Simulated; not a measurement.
**Run report: CH₂O₃Si, geometry relaxation (part 2 of 2)**

CH₂O₃Si; RKS B3LYP-D4/cc-pVDZ. It belongs to a series of runs on one base structure; here: end point A relaxed.

Geometry of the input (Å):
```
O  -0.8696  -2.6997  0.5589
Si -0.5449  -1.4965  -0.2879
C  0.2944  0.1134  0.1131
O  -0.5008  1.2378  0.1977
O  1.4220  0.4049  -0.5689
H  -1.1794  1.1200  0.8700
H  1.3783  1.3200  -0.8829
```

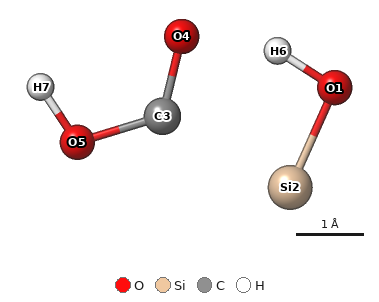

*The geometry at step 17 of the log (ball-and-stick view, seen at a tilt; atoms are numbered from 1 in the order of the input).*

**Trajectory as extended XYZ, continued**
```
7
Properties=species:S:1:pos:R:3:forces:R:3 step=6 energy=-15087.53273
O    -1.0683   -2.6306    0.8762    0.1221   0.3860   0.0070
Si   -0.7476   -1.9704   -0.5001   -0.1257  -0.3800  -0.2684
C     0.3376    0.2295   -0.1282    0.0997  -0.5379   0.4485
O    -0.3503    1.2523    0.3346   -0.0098   0.2893   0.0273
O     1.4381    0.6144   -0.7046   -0.1632   0.1749  -0.1605
H    -1.1202    0.9067    0.8237    0.0152  -0.0025  -0.0818
H     1.5109    1.5981   -0.7016    0.0616   0.0701   0.0279
7
Properties=species:S:1:pos:R:3:forces:R:3 step=7 energy=-15087.61969
O    -1.1551   -2.4504    0.8769    0.0158   0.2410  -0.0757
Si   -0.6363   -2.0539   -0.5400   -0.0175  -0.1856   0.0217
C     0.3439    0.1963   -0.1239    0.0742   0.1784   0.0328
O    -0.3372    1.2170    0.3763    0.2197  -0.1025  -0.1176
O     1.4113    0.6254   -0.7406   -0.1121  -0.0853  -0.0226
H    -1.1019    0.8576    0.8540   -0.1800  -0.1192   0.1182
H     1.4753    1.6078   -0.7028   -0.0001   0.0732   0.0432
7
Properties=species:S:1:pos:R:3:forces:R:3 step=8 energy=-15087.64630
O    -1.1872   -2.3726    0.8838    0.0403   0.2569  -0.2113
Si   -0.6169   -2.0623   -0.5387   -0.0414  -0.1645   0.1986
C     0.3611    0.1844   -0.1316    0.0145   0.1969  -0.0340
O    -0.3346    1.1848    0.3886    0.1484  -0.1762  -0.0887
O     1.4149    0.6401   -0.7517   -0.0693  -0.0707  -0.0138
H    -1.1001    0.8025    0.8522   -0.0895  -0.1104   0.0987
H     1.4628    1.6231   -0.7025   -0.0030   0.0679   0.0505
7
Properties=species:S:1:pos:R:3:forces:R:3 step=9 energy=-15087.67644
O    -1.2759   -2.1985    0.8806    0.7734   0.2823  -1.6740
Si   -0.5266   -2.1236   -0.5364   -0.7918  -0.0167   1.7941
C     0.3687    0.1618   -0.1642   -0.0253   0.5446  -0.1570
O    -0.3267    1.1321    0.4203    0.2771  -0.4890  -0.1889
O     1.4016    0.6654   -0.7879   -0.0940  -0.1029   0.0428
H    -1.0805    0.7166    0.8767   -0.1187  -0.2215   0.1220
H     1.4394    1.6461   -0.6892   -0.0207   0.0032   0.0609
7
Properties=species:S:1:pos:R:3:forces:R:3 step=10 energy=-15087.82505
O    -1.3311   -2.0106    0.8537    0.5010   0.2417  -0.9542
Si   -0.4759   -2.1208   -0.4838   -0.5262   0.1386   1.0842
C     0.3860    0.1346   -0.2080   -0.1147   0.6626  -0.0519
O    -0.3270    1.0492    0.4375    0.2841  -0.5845  -0.2163
O     1.3970    0.6940   -0.8187   -0.0693  -0.1245   0.0238
H    -1.0631    0.5856    0.8869   -0.0504  -0.3469   0.0571
H     1.4139    1.6680   -0.6675   -0.0245   0.0131   0.0575
7
Properties=species:S:1:pos:R:3:forces:R:3 step=11 energy=-15088.02304
O    -1.3552   -1.8147    0.8520    0.1895   0.4532  -0.3774
Si   -0.4603   -2.0880   -0.4245   -0.1709   0.0074   0.4289
C     0.3995    0.1116   -0.2785   -0.3581   0.8885   0.3541
O    -0.3317    0.9470    0.4488    0.3949  -0.6825  -0.4041
O     1.4023    0.7308   -0.8444   -0.1537  -0.0841   0.0112
H    -1.0553    0.4196    0.8718    0.1310  -0.4903  -0.0765
H     1.4006    1.6936   -0.6252   -0.0328  -0.0922   0.0638
7
Properties=species:S:1:pos:R:3:forces:R:3 step=12 energy=-15088.22929
O    -1.3707   -1.6205    0.8408    0.2318   0.3425  -0.4391
Si   -0.4463   -2.0755   -0.3738   -0.2344   0.1778   0.5093
C     0.4083    0.0973   -0.3286   -0.6199   0.8947   0.7029
O    -0.3380    0.8580    0.4561    0.8068  -0.3759  -0.7174
O     1.3991    0.7616   -0.8629   -0.1315  -0.0804  -0.0535
H    -1.0365    0.2691    0.8579   -0.0008  -0.8467  -0.0707
H     1.3841    1.7099   -0.5894   -0.0520  -0.1121   0.0687
7
Properties=species:S:1:pos:R:3:forces:R:3 step=13 energy=-15088.44937
O    -1.4006   -1.4300    0.8101    0.1888   0.1130  -0.2658
Si   -0.4249   -2.0361   -0.3105   -0.2195   0.2741   0.3771
C     0.4220    0.0912   -0.3551   -1.0093   0.9183   1.1037
O    -0.3382    0.7855    0.4563    0.8257  -0.3690  -0.6552
O     1.3890    0.7889   -0.8891    0.1234  -0.3568  -0.2692
H    -1.0178    0.0861    0.8557    0.2048  -0.7142  -0.4016
H     1.3704    1.7144   -0.5674   -0.1139   0.1346   0.1110
7
Properties=species:S:1:pos:R:3:forces:R:3 step=14 energy=-15088.54889
O    -1.4291   -1.2650    0.7919   -0.1071  -0.8168  -0.1220
Si   -0.4120   -1.9753   -0.2494   -0.0701   0.0579   0.0113
C     0.4261    0.0895   -0.3560   -1.1628   1.0042   1.4792
O    -0.3183    0.7202    0.4904    1.9849   0.9090  -1.4491
O     1.3794    0.7882   -0.9139    0.2745   1.0314   0.0896
H    -0.9994   -0.1003    0.7991   -0.8350  -0.8526   0.3924
H     1.3535    1.7427   -0.5621   -0.0843  -1.3331  -0.4014
7
Properties=species:S:1:pos:R:3:forces:R:3 step=15 energy=-15088.58745
O    -1.4734   -1.2052    0.7722   -0.5820  -2.0720  -0.0526
Si   -0.3810   -1.9102   -0.2216    0.4772  -0.1497  -0.6111
C     0.4360    0.1449   -0.3217   -1.4613   0.1320   1.5452
O    -0.2793    0.7466    0.5230    1.7181   1.0593  -1.1227
O     1.3828    0.8231   -0.9267    0.6871  -4.0079  -1.9692
H    -1.0496   -0.2802    0.7968   -0.7177   1.1519   0.7913
H     1.3645    1.6810   -0.6220   -0.1215   3.8864   1.4192
7
Properties=species:S:1:pos:R:3:forces:R:3 step=16 energy=-15088.63049
O    -1.4587   -1.2389    0.7821   -0.5692  -0.9455   0.2879
Si   -0.3843   -1.9149   -0.2370    0.7518  -0.0755  -0.7553
C     0.3981    0.1757   -0.2835    2.6911  -2.3357  -2.9403
O    -0.2930    0.7323    0.5031   -0.8515   3.9157   2.0386
O     1.4167    0.8184   -0.9469   -1.1353  -3.0925  -0.0632
H    -1.0811   -0.2704    0.8210   -0.9541  -0.0223   0.6391
H     1.4022    1.6979   -0.6389    0.0672   2.5558   0.7931
7
Properties=species:S:1:pos:R:3:forces:R:3 step=17 energy=-15089.03060
O    -1.4795   -1.2712    0.7877   -0.0429  -0.6064  -0.0357
Si   -0.3611   -1.8802   -0.2541    0.5999  -0.0010  -0.5796
C     0.4200    0.1707   -0.2885   -0.2995  -0.5716   0.1437
O    -0.2710    0.8033    0.5099    0.4520   1.0173  -0.0518
O     1.4092    0.7700   -0.9497   -0.0225   0.3728   0.1391
H    -1.1317   -0.3160    0.8482   -0.6820   0.4637   0.5889
H     1.4142    1.7234   -0.6535   -0.0049  -0.6748  -0.2047
7
Properties=species:S:1:pos:R:3:forces:R:3 step=18 energy=-15089.21479
O    -1.4610   -1.3298    0.7848    0.5633   0.8719  -0.1769
Si   -0.2990   -1.8185   -0.3070    0.1572   0.1660  -0.0837
C     0.4001    0.1866   -0.2599   -0.9392   0.1287   0.7770
O    -0.2714    0.8846    0.5211    0.6081  -0.2024  -0.5682
O     1.3989    0.7191   -0.9476    0.2608   0.4111  -0.0619
H    -1.2092   -0.3196    0.8982   -0.6506  -0.8860   0.2651
H     1.4416    1.6776   -0.6895    0.0004  -0.4893  -0.1514
7
Properties=species:S:1:pos:R:3:forces:R:3 step=19 energy=-15089.35721
O    -1.4282   -1.3526    0.7537   -0.0644   0.1117   0.0991
Si   -0.2251   -1.7240   -0.3441   -0.0078  -0.2388  -0.0800
C     0.3649    0.2078   -0.2320    0.0000   0.4552   0.1538
O    -0.2619    0.9363    0.5288    0.0884   0.1868  -0.0264
O     1.3903    0.6770   -0.9516    0.1952   0.1840  -0.1083
H    -1.3336   -0.3810    0.9844   -0.1240  -0.3524  -0.0092
H     1.4937    1.6366   -0.7393   -0.0875  -0.3465  -0.0290
7
Properties=species:S:1:pos:R:3:forces:R:3 step=20 energy=-15089.32564 accepted=F
O    -1.4682   -1.4074    0.7581    0.5814  -2.1054  -1.1439
Si   -0.2007   -1.6761   -0.3505   -0.4530  -0.0502   0.3590
C     0.3763    0.2648   -0.2049   -0.4417   0.3788   0.3870
O    -0.2189    1.0420    0.5375    0.2954  -0.4146  -0.3415
O     1.4052    0.6621   -0.9723    0.0759   0.1225   0.0186
H    -1.4310   -0.5053    1.0246   -0.0633   2.1778   0.7601
H     1.5373    1.6199   -0.7925    0.0053  -0.1089  -0.0393
7
Properties=species:S:1:pos:R:3:forces:R:3 step=21 energy=-15089.38637
O    -1.4334   -1.3975    0.7590   -0.0368   0.2190   0.0698
Si   -0.2248   -1.7014   -0.3553    0.1301  -0.0786  -0.1046
C     0.3629    0.2477   -0.2173   -0.0650   0.0946   0.0369
O    -0.2564    0.9984    0.5265    0.1964  -0.0510  -0.1683
O     1.4081    0.6672   -0.9573   -0.1445   0.0560   0.1336
H    -1.3837   -0.4382    1.0137   -0.0879  -0.1723   0.0451
H     1.5274    1.6239   -0.7693    0.0079  -0.0677  -0.0126
7
Properties=species:S:1:pos:R:3:forces:R:3 step=22 energy=-15089.39059
O    -1.4299   -1.4049    0.7482   -0.0526  -0.0873   0.0222
Si   -0.2058   -1.6940   -0.3608   -0.0343   0.1043   0.0564
C     0.3545    0.2596   -0.2142    0.1269   0.0310  -0.1039
O    -0.2406    1.0257    0.5251   -0.0761  -0.0101   0.0666
O     1.3997    0.6622   -0.9621    0.0413  -0.0260  -0.0273
H    -1.4231   -0.4629    1.0409    0.0258   0.0033  -0.0246
H     1.5453    1.6143   -0.7770   -0.0309  -0.0151   0.0107
7
Properties=species:S:1:pos:R:3:forces:R:3 step=23 energy=-15089.39154
O    -1.4352   -1.4098    0.7524    0.0103   0.0162  -0.0055
Si   -0.2093   -1.6870   -0.3592   -0.0259  -0.0035   0.0220
C     0.3632    0.2601   -0.2208   -0.0213   0.0084   0.0381
O    -0.2382    1.0206    0.5213    0.0074   0.0181  -0.0107
O     1.4105    0.6650   -0.9633   -0.0097   0.0069  -0.0098
H    -1.4337   -0.4681    1.0484    0.0344  -0.0343  -0.0383
H     1.5427    1.6193   -0.7788    0.0050  -0.0119   0.0042
7
Properties=species:S:1:pos:R:3:forces:R:3 step=24 energy=-15089.39191
O    -1.4354   -1.4070    0.7511   -0.0079  -0.0343   0.0085
Si   -0.2109   -1.6907   -0.3579    0.0103   0.0143  -0.0081
C     0.3609    0.2596   -0.2186   -0.0097  -0.0077   0.0070
O    -0.2418    1.0210    0.5219    0.0152  -0.0022  -0.0100
O     1.4072    0.6644   -0.9625   -0.0121  -0.0114   0.0039
H    -1.4212   -0.4648    1.0422   -0.0019   0.0277  -0.0026
H     1.5413    1.6176   -0.7762    0.0061   0.0136   0.0012
7
Properties=species:S:1:pos:R:3:forces:R:3 step=25 energy=-15089.39193
O    -1.4348   -1.4076    0.7509   -0.0118  -0.0266   0.0118
Si   -0.2098   -1.6886   -0.3581    0.0089  -0.0086  -0.0133
C     0.3600    0.2601   -0.2178   -0.0038  -0.0073   0.0020
O    -0.2421    1.0216    0.5227    0.0113   0.0089  -0.0038
O     1.4062    0.6633   -0.9623   -0.0040  -0.0010   0.0009
H    -1.4218   -0.4654    1.0419   -0.0037   0.0239   0.0001
H     1.5424    1.6165   -0.7773    0.0032   0.0107   0.0024
7
Properties=species:S:1:pos:R:3:forces:R:3 step=26 energy=-15089.39184 accepted=F
O    -1.4313   -1.4094    0.7559   -0.0273   0.0057  -0.0070
Si   -0.2113   -1.6902   -0.3589    0.0182   0.0081   0.0010
C     0.3593    0.2601   -0.2185    0.0007  -0.0009  -0.0101
O    -0.2400    1.0218    0.5240   -0.0079  -0.0028   0.0010
O     1.4049    0.6642   -0.9636    0.0060   0.0012  -0.0012
H    -1.4248   -0.4632    1.0362    0.0127  -0.0065   0.0175
H     1.5432    1.6167   -0.7751   -0.0024  -0.0048  -0.0011
7
Properties=species:S:1:pos:R:3:forces:R:3 step=27 energy=-15089.39197
O    -1.4350   -1.4087    0.7525    0.0131  -0.0050  -0.0123
Si   -0.2097   -1.6892   -0.3582   -0.0127   0.0014   0.0111
C     0.3598    0.2601   -0.2181    0.0005   0.0046   0.0010
O    -0.2407    1.0221    0.5232    0.0024  -0.0025  -0.0027
O     1.4058    0.6638   -0.9631   -0.0017  -0.0013   0.0009
H    -1.4228   -0.4649    1.0403   -0.0016   0.0021   0.0017
H     1.5426    1.6168   -0.7765    0.0001   0.0008   0.0003
```

**Summary**

| quantity | value |
| --- | --- |
| outcome | converged |
| total energy | −15089.3922 eV |
| mean-field energy | −15089.1487 eV |
| largest force (length of the vector) at the end | 0.019 eV/Å |
| hardware | 1 thread of Intel Xeon @ 2.70GHz, 189 GiB of memory available, shared host |
| wall time | 2.2 min |
| peak memory | 0.17 GiB |
